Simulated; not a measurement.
# SiC/NbB2: a contact from a semiconductor to a metal, part 3 of 6

Aim: where the metal's Fermi level sits in the semiconductor's gap in SiC/NbB2, and what the stack passes. The semiconductor is SiC zinc blende(111), undoped, with its far face capped by hydrogen, and the metal is NbB2 AlB2(0001), with SiC wurtzite(0001) between them (whole bilayers). After relaxation the nearest pair at the metal is B–Si at 2.87 Å, at a slant, too long for a bond. The common net has a side of 3.09 Å, which strains the semiconductor by -0.2 %, the layer between by +0.0 % and the metal by -0.6 %, against typed lattice constants near PBE's. The first steps treat the bulk crystals alone.

PBE DFT, plane waves, PAW files; PAW set soft_1 (the session's first sound run).

So far: Set-up; Layer spacing of the electrode, 6 atoms, electrode SiC zinc blende(111); Layer spacing of the electrode, 3 atoms, electrode NbB2 AlB2(0001).

## (4) Relaxing the interfaces

System of this step: SiC/NbB2. The cell holds 23 atoms: 7 C, 7 Si, 6 B, 2 Nb and 1 H. Cell: a = 3.090 Å, b = 3.090 Å, c = 39.617 Å, α = 90.0°, β = 90.0°, γ = 120.0°. Vacuum lies along c.

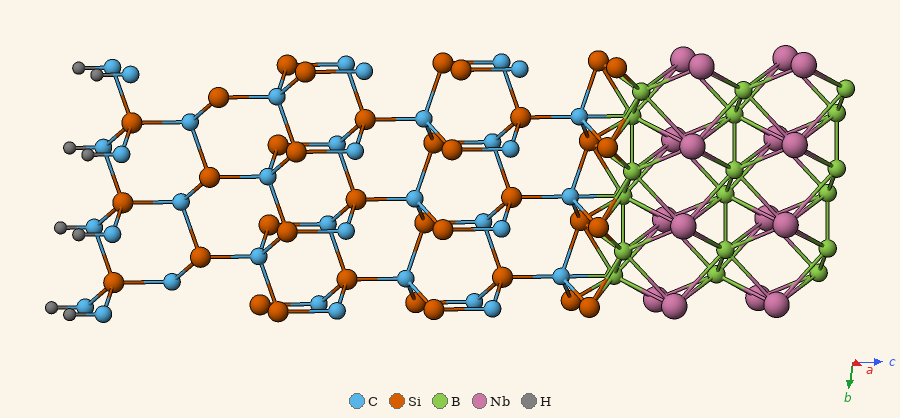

The cell of this step (carbon blue, silicon orange, boron green, niobium pink, hydrogen grey). 1×3×1 cells are drawn. Some periodic images of atoms are drawn too.

The bonds at the contact set its dipole, and with it the barrier heights, so the interface is relaxed first in a short slab. The dipole correction removes the field between the unlike outer faces.

File input.yaml:

```yaml
crystal:
  lattice:
    - [3.09, 0.0, 0.0]
    - [-1.545, 2.6760184977, 0.0]
    - [0.0, 0.0, 39.6174536749]
  atoms:
    - { symbol: C, position: [0.0, 0.0, 0.201931201] }
    - { symbol: Si, position: [0.33333333, 0.66666667, 0.2179144846] }
    - { symbol: C, position: [0.33333333, 0.66666667, 0.2658643356] }
    - { symbol: Si, position: [0.66666667, 0.33333333, 0.2818476193] }
    - { symbol: C, position: [0.66666667, 0.33333333, 0.3297974702] }
    - { symbol: Si, position: [0.0, 0.0, 0.3457807539] }
    - { symbol: C, position: [0.0, 0.0, 0.3942442421] }
    - { symbol: Si, position: [0.33333333, 0.66666667, 0.4099850317] }
    - { symbol: C, position: [0.33333333, 0.66666667, 0.4582311914] }
    - { symbol: Si, position: [0.0, 0.0, 0.473971981] }
    - { symbol: C, position: [0.0, 0.0, 0.5222181408] }
    - { symbol: Si, position: [0.33333333, 0.66666667, 0.5379589303] }
    - { symbol: C, position: [0.33333333, 0.66666667, 0.5862050901] }
    - { symbol: Si, position: [0.0, 0.0, 0.6019458796] }
    - { symbol: B, position: [0.33333333, 0.66666667, 0.6297114197] }
    - { symbol: B, position: [0.66666667, 0.33333333, 0.6297114197] }
    - { symbol: Nb, position: [0.0, 0.0, 0.6718007646] }
    - { symbol: B, position: [0.33333333, 0.66666667, 0.7138901094] }
    - { symbol: B, position: [0.66666667, 0.33333333, 0.7138901094] }
    - { symbol: Nb, position: [0.0, 0.0, 0.7559794542] }
    - { symbol: B, position: [0.33333333, 0.66666667, 0.798068799] }
    - { symbol: B, position: [0.66666667, 0.33333333, 0.798068799] }
    - { symbol: H, position: [0.0, 0.0, 0.1741656608] }
kpoints:
  mp_grid: { grid: [8, 8, 1] }
scf:
  occupations: { method: fermi_dirac, width: 0.1 }
  max_iter: 150
hamiltonian:
  xc: pbe
  pseudopotentials: { kind: paw, paw: { folder: soft_1 } }
efield:
  axis: 3
  dipole_correction: true
relax:
  f_tol: 0.04
  max_steps: 60
output:
  forces: true
```

Command:

```console
dft run input.yaml --threads 4 --pin off --max-ram 10240MiB --backend cpu --events-out ev --progress --plain --runs-dir out
```

Numbers of over 12 decimals in the logs are rounded to 6 here.

Log:

```text
[...]
Crystal: 23 atoms, lattice volume = 327.593 Å³
Basis set: ecut = 420 eV, 6385 PW (Γ), exchange–correlation on 48×48×540 points (8 copies of the dense FFT grid, shifted against one another)
Bands: 74, of which v1, the nominal top of the filled ones, is band 51 counted from 1 (50 counted from 0)
Symmetry: 6 space group operations
[...]
k-points: 10 of 64 (time reversal used)
[...]
SCF iter   1: F=—  HF=-16286.084194 eV  |F-HF|=—  |Δ(HF+E_count)|=         —  Δρ=1.21e-1  dr2=8.12e1  ethr=3.10e-3  p=0.000 e·Å  D=7.42e-8 V/Å  ΔV_dip=-0.00 eV  dr2_dipole=8.71e-4  V_vac-E_F(+/−)=8.30/8.30 eV  ⟨swp⟩=9.0  Hψ=4568  notcnv=0  defer=57
efield: sawtooth ramp at fractional position 0.9361 (placed from the atoms, in the widest stretch of the axis that holds none; the zero of the levels goes with the place), width 0.1000; the density the first Hamiltonian is built on has a dipole p = 0.000 e·Å; the dipole correction subtracts the counter field D = 7.42e-8 V/Å, which shifts the + side's vacuum level by -0.00 eV against the − side's; the planar-averaged density in the ramp window peaks in size at 2.5e-5 e/Å³
[...]
SCF iter   2: F=—  HF=-16300.280522 eV  |F-HF|=—  |Δ(HF+E_count)|=    1.42e1  Δρ=1.39e-1  dr2=1.78e3  ethr=3.10e-3  p=-0.583 e·Å  D=-3.22e-1 V/Å  ΔV_dip=12.77 eV  dr2_dipole=3.56e3  V_vac-E_F(+/−)=8.09/-4.67 eV  ⟨swp⟩=16.6  Hψ=6459  notcnv=0  defer=127  recentre
[...]
SCF iter  17: F=-16264.654788 eV  HF=-16264.654807 eV  |F-HF|=1.92e-5  |Δ(HF+E_count)|=   1.48e-6  Δρ=2.85e-5  dr2=1.22e-5  ethr=3.96e-8  p=-0.173 e·Å  D=-9.55e-2 V/Å  ΔV_dip=3.78 eV  dr2_dipole=1.19e-5  V_vac-E_F(+/−)=6.19/2.41 eV  ⟨swp⟩=4.0  Hψ=2990  notcnv=0
SCF 1 converged in 17 iterations: F = -16264.654788 eV  dr2 = 1.22e-5
[...]
relax step   1: F+E_penalty+E_count = -16264.65478823 eV  Δ(F+E_penalty+E_count) = +0.000e0 eV  max|allowed force component| = 4.699e0 eV/Å  Δτ_max = 0.0000 Å  (17 SCF iters, dr2 threshold 4.00e-5 eV, accepted)
[...]
SCF iter   1: F=—  HF=-16265.699459 eV  |F-HF|=—  |Δ(HF+E_count)|=         —  Δρ=1.02e-2  dr2=1.40e0  ethr=1.47e-3  p=-0.173 e·Å  D=-9.55e-2 V/Å  ΔV_dip=3.78 eV  dr2_dipole=5.95e-2  V_vac-E_F(+/−)=6.15/2.36 eV  ⟨swp⟩=1.4  Hψ=3274  notcnv=0  defer=76
efield: sawtooth ramp at fractional position 0.9361 (handed on by an earlier solve), width 0.1000; the density the first Hamiltonian is built on has a dipole p = -0.173 e·Å; the dipole correction subtracts the counter field D = -9.55e-2 V/Å, which shifts the + side's vacuum level by +3.78 eV against the − side's; the planar-averaged density in the ramp window peaks in size at 7.6e-6 e/Å³
[...]
SCF iter   2: F=—  HF=-16265.603945 eV  |F-HF|=—  |Δ(HF+E_count)|=   9.55e-2  Δρ=6.71e-3  dr2=3.56e-1  ethr=1.38e-3  p=-0.199 e·Å  D=-1.10e-1 V/Å  ΔV_dip=4.35 eV  dr2_dipole=4.53e-3  V_vac-E_F(+/−)=6.18/1.84 eV  ⟨swp⟩=3.4  Hψ=1427  notcnv=0  defer=75
[...]
SCF iter   6: F=-16265.504947 eV  HF=-16265.505001 eV  |F-HF|=5.41e-5  |Δ(HF+E_count)|=   6.53e-5  Δρ=6.79e-5  dr2=6.38e-5  ethr=9.90e-8  p=-0.179 e·Å  D=-9.90e-2 V/Å  ΔV_dip=3.92 eV  dr2_dipole=1.19e-6  V_vac-E_F(+/−)=6.16/2.24 eV  ⟨swp⟩=4.7  Hψ=3346  notcnv=0
SCF 2 converged in 6 iterations: F = -16265.504947 eV  dr2 = 6.38e-5
relax step   2: F+E_penalty+E_count = -16265.50494665 eV  Δ(F+E_penalty+E_count) = -8.502e-1 eV  max|allowed force component| = 2.578e0 eV/Å  Δτ_max = 0.1487 Å  (6 SCF iters, dr2 threshold 1.00e-4 eV, accepted)
[...]
SCF iter   6: F=-16266.233026 eV  HF=-16266.233112 eV  |F-HF|=8.54e-5  |Δ(HF+E_count)|=   6.33e-5  Δρ=8.00e-5  dr2=7.21e-5  ethr=9.90e-8  p=-0.179 e·Å  D=-9.86e-2 V/Å  ΔV_dip=3.91 eV  dr2_dipole=2.47e-5  V_vac-E_F(+/−)=6.18/2.27 eV  ⟨swp⟩=4.4  Hψ=3322  notcnv=0
SCF 3 converged in 6 iterations: F = -16266.233026 eV  dr2 = 7.21e-5
relax step   3: F+E_penalty+E_count = -16266.23302617 eV  Δ(F+E_penalty+E_count) = -7.281e-1 eV  max|allowed force component| = 1.761e0 eV/Å  Δτ_max = 0.1947 Å  (6 SCF iters, dr2 threshold 1.00e-4 eV, accepted)
[...]
relax step   4: F+E_penalty+E_count = -16266.95520327 eV  Δ(F+E_penalty+E_count) = -7.222e-1 eV  max|allowed force component| = 1.752e0 eV/Å  Δτ_max = 0.2000 Å  (8 SCF iters, dr2 threshold 1.00e-4 eV, accepted)
[...]
relax step   5: F+E_penalty+E_count = -16267.54282867 eV  Δ(F+E_penalty+E_count) = -5.876e-1 eV  max|allowed force component| = 9.976e-1 eV/Å  Δτ_max = 0.1937 Å  (8 SCF iters, dr2 threshold 1.00e-4 eV, accepted)
[...]
relax step   6: F+E_penalty+E_count = -16267.89880085 eV  Δ(F+E_penalty+E_count) = -3.560e-1 eV  max|allowed force component| = 5.576e-1 eV/Å  Δτ_max = 0.2000 Å  (9 SCF iters, dr2 threshold 1.00e-4 eV, accepted)
[...]
relax step   7: F+E_penalty+E_count = -16268.05140093 eV  Δ(F+E_penalty+E_count) = -1.526e-1 eV  max|allowed force component| = 2.721e-1 eV/Å  Δτ_max = 0.2000 Å  (12 SCF iters, dr2 threshold 9.71e-5 eV, accepted)
[...]
relax step   8: F+E_penalty+E_count = -16268.06413674 eV  Δ(F+E_penalty+E_count) = -1.274e-2 eV  max|allowed force component| = 3.974e-1 eV/Å  Δτ_max = 0.1068 Å  (18 SCF iters, dr2 threshold 1.76e-5 eV, accepted)
[...]
relax step   9: F+E_penalty+E_count = -16268.06929635 eV  Δ(F+E_penalty+E_count) = -5.160e-3 eV  max|allowed force component| = 1.236e-1 eV/Å  Δτ_max = 0.0169 Å  (7 SCF iters, dr2 threshold 3.76e-5 eV, accepted)
SCF iter   1: F=—  HF=-16268.071921 eV  |F-HF|=—  |Δ(HF+E_count)|=         —  Δρ=1.11e-3  dr2=6.68e-3  ethr=3.75e-4  p=-0.158 e·Å  D=-8.74e-2 V/Å  ΔV_dip=3.46 eV  dr2_dipole=4.56e-4  V_vac-E_F(+/−)=6.18/2.72 eV  ⟨swp⟩=2.1  Hψ=1082  notcnv=0  defer=99
[...]
SCF iter  10: F=-16268.070537 eV  HF=-16268.070537 eV  |F-HF|=2.77e-8  |Δ(HF+E_count)|=   2.51e-8  Δρ=2.32e-6  dr2=1.58e-8  ethr=9.90e-11  p=-0.161 e·Å  D=-8.92e-2 V/Å  ΔV_dip=3.53 eV  dr2_dipole=4.99e-9  V_vac-E_F(+/−)=6.18/2.65 eV  ⟨swp⟩=5.2  Hψ=2468  notcnv=0
[...]
SCF 10 converged in 10 iterations: F = -16268.070537 eV  dr2 = 1.58e-8
relax step  10: F+E_penalty+E_count = -16268.07053742 eV  Δ(F+E_penalty+E_count) = -1.241e-3 eV  max|allowed force component| = 8.380e-3 eV/Å  Δτ_max = 0.0147 Å  (10 SCF iters, accepted)
SCF converged after 10 iterations
Free energy (F): -16268.070537 eV
[...]
Internal energy: -16267.973878 eV  (E = F + TS)
E sigma→0 (E₀):  -16268.022208 eV
Entropy (-TS):   -0.096659 eV (-4.203 meV/atom)
Fermi energy:    6.808623 eV
Dipole field:    D = -0.089258 V/Å  (p = -0.161593 e·Å, saw-weighted, corrected)
Work function:   Φ+ = 6.1841 eV   Φ− = 2.6482 eV
Levels:          The Fermi level and band energies are counted from a zero that moves with the ramp; work functions are not
Vacuum region:   at the solve's end the planar-averaged density reaches 2.16e-5 e/Å³ inside the ramp window [0.9132, 0.0637] (bound 1e-5 e/Å³)
[...]
--- Forces (eV/Å), atoms counted from 1 ---
  atom   1  C      0.00000000    -0.00000000    -0.00036145
  atom   2  Si     0.00000000     0.00000000     0.00034087
  atom   3  C      0.00000000    -0.00000000     0.00170985
  atom   4  Si     0.00000000     0.00000000    -0.00233234
  atom   5  C      0.00000000    -0.00000000     0.00446690
  atom   6  Si     0.00000000     0.00000000    -0.00051504
  atom   7  C      0.00000000    -0.00000000    -0.00129871
  atom   8  Si     0.00000000     0.00000000     0.00250335
  atom   9  C      0.00000000     0.00000000    -0.00311924
  atom  10  Si     0.00000000    -0.00000000     0.00618290
  atom  11  C      0.00000000    -0.00000000    -0.00837891
  atom  12  Si     0.00000000     0.00000000     0.00541424
  atom  13  C      0.00000000     0.00000000    -0.00176780
  atom  14  Si     0.00000000    -0.00000000     0.00352238
  atom  15  B      0.00000000    -0.00000000    -0.00058566
  atom  16  B      0.00000000     0.00000000     0.00513722
  atom  17  Nb    -0.00000000    -0.00000000    -0.00563108
  atom  18  B      0.00000000    -0.00000000    -0.00310946
  atom  19  B      0.00000000     0.00000000    -0.00064113
  atom  20  Nb     0.00000000     0.00000000    -0.00095588
  atom  21  B      0.00000000    -0.00000000    -0.00129423
  atom  22  B      0.00000000     0.00000000    -0.00017660
  atom  23  H      0.00000000     0.00000000     0.00092261
  max |Σ_I F_I| component: 3.28e-5 eV/Å
--- Relaxed structure (10 steps of the walk, 10 accepted, 0 SCFs on fresh bases) ---
  F+E_penalty+E_count = -16268.07053742 eV   max|allowed force component| = 8.380e-3 eV/Å
  atoms:
    - { symbol: C, position: [4.18703841580844e-17, -1.5145764903786014e-17, 0.192164] }
    - { symbol: Si, position: [0.333333, 0.666667, 0.207253] }
    - { symbol: C, position: [0.333333, 0.666667, 0.255085] }
    - { symbol: Si, position: [0.666667, 0.333333, 0.271112] }
    - { symbol: C, position: [0.666667, 0.333333, 0.318965] }
    - { symbol: Si, position: [4.013030930751355e-17, -1.5145764903786024e-17, 0.334955] }
    - { symbol: C, position: [3.9136799812460346e-17, -1.5145764903786024e-17, 0.382814] }
    - { symbol: Si, position: [0.333333, 0.666667, 0.398910] }
    - { symbol: C, position: [0.333333, 0.666667, 0.446914] }
    - { symbol: Si, position: [3.9883015812476356e-17, -1.5145764903786036e-17, 0.462995] }
    - { symbol: C, position: [3.951067815759337e-17, -1.5145764903786036e-17, 0.511015] }
    - { symbol: Si, position: [0.333333, 0.666667, 0.527121] }
    - { symbol: C, position: [0.333333, 0.666667, 0.575387] }
[...]
- { symbol: B, position: [0.333333, 0.666667, 0.650503] }
    - { symbol: B, position: [0.666667, 0.333333, 0.648824] }
    - { symbol: Nb, position: [9.286926271921545e-17, -1.5145764903786353e-17, 0.693061] }
    - { symbol: B, position: [0.333333, 0.666667, 0.734481] }
    - { symbol: B, position: [0.666667, 0.333333, 0.734238] }
    - { symbol: Nb, position: [9.055243410540372e-17, -1.5145764903785934e-17, 0.775830] }
    - { symbol: B, position: [0.333333, 0.666667, 0.817574] }
    - { symbol: B, position: [0.666667, 0.333333, 0.817613] }
    - { symbol: H, position: [4.162639481963485e-17, -1.514576490378601e-17, 0.164250] }
```

The job ended after 2.7 min (4 threads of Arm Neoverse N1, shared host; peak memory 0.9 GiB; 10 min of CPU time).

Step by step:

```
step  energy less that of the first step (eV)  largest force component (eV/Å)
   1                                   0.0000                          4.6990
   2                                  -0.8502                          2.5780
   3                                  -1.5782                          1.7608
   4                                  -2.3004                          1.7515
   5                                  -2.8880                          0.9976
   6                                  -3.2440                          0.5576
   7                                  -3.3966                          0.2721
   8                                  -3.4093                          0.3974
   9                                  -3.4145                          0.1236
  10                                  -3.4157                          0.0084
```

The run keeps the 6 symmetry operations that it works with, so distortions that break them were not tested.

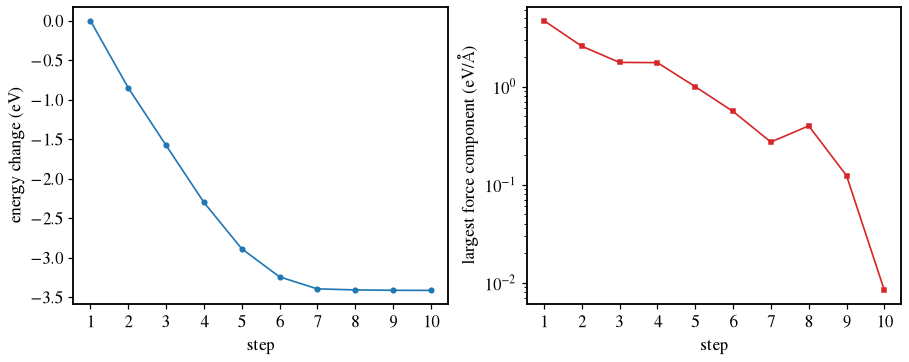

Energy and largest force along the relaxation.

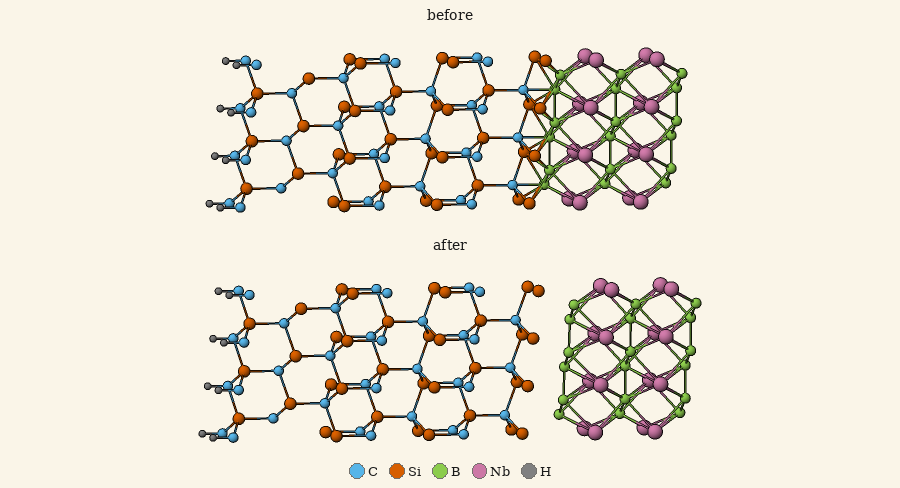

Before and after, at one scale. Bonds to atoms that aren't drawn are left out.

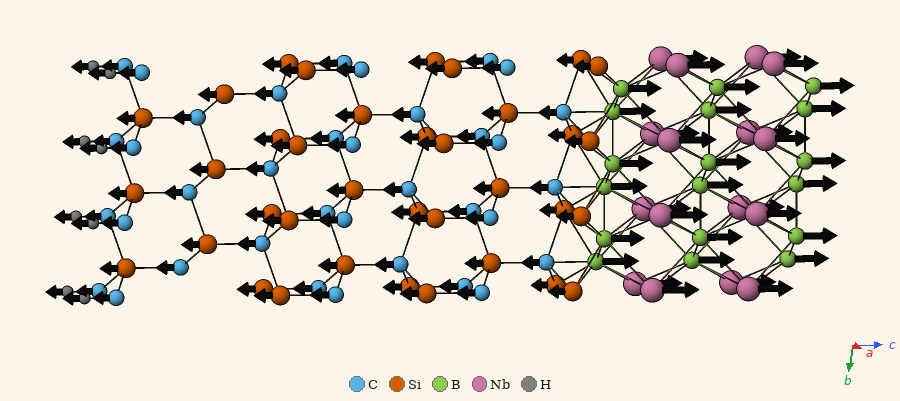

Displacements in the relaxation, exaggerated; the longest in the cell stands for 0.84 Å. 1×3×1 cells are drawn. Some periodic images of atoms are drawn too.

The atoms that moved most (Å):

```
atom     dx     dy     dz  length
Nb17  0.000  0.000  0.842   0.842
 B15  0.000  0.000  0.824   0.824
 B18  0.000  0.000  0.816   0.816
 B19  0.000  0.000  0.806   0.806
Nb20  0.000  0.000  0.786   0.786
 B22  0.000  0.000  0.774   0.774
 B21  0.000  0.000  0.773   0.773
 B16  0.000  0.000  0.757   0.757
```

Numbers from this step:

* free energy: -16268.0705 eV
* Fermi energy: 6.809 eV

The largest force component on a free atom ends at 0.0084 eV/Å. At one or more of this run's solves the program warned of density in the dipole ramp over its bound, where dipole, forces and levels can be off.

(Continued in part 4 of 6.)

[Logs are printed without paths, hosts, clocks, repeated set-up lines and the standing remarks that a program may print on its own settings, such as how far it seeks lower states.]

[Hosts, paths, dates, database ids (printed as entryN), source tags and the programs' standing remarks are cut or masked in the printed files.]
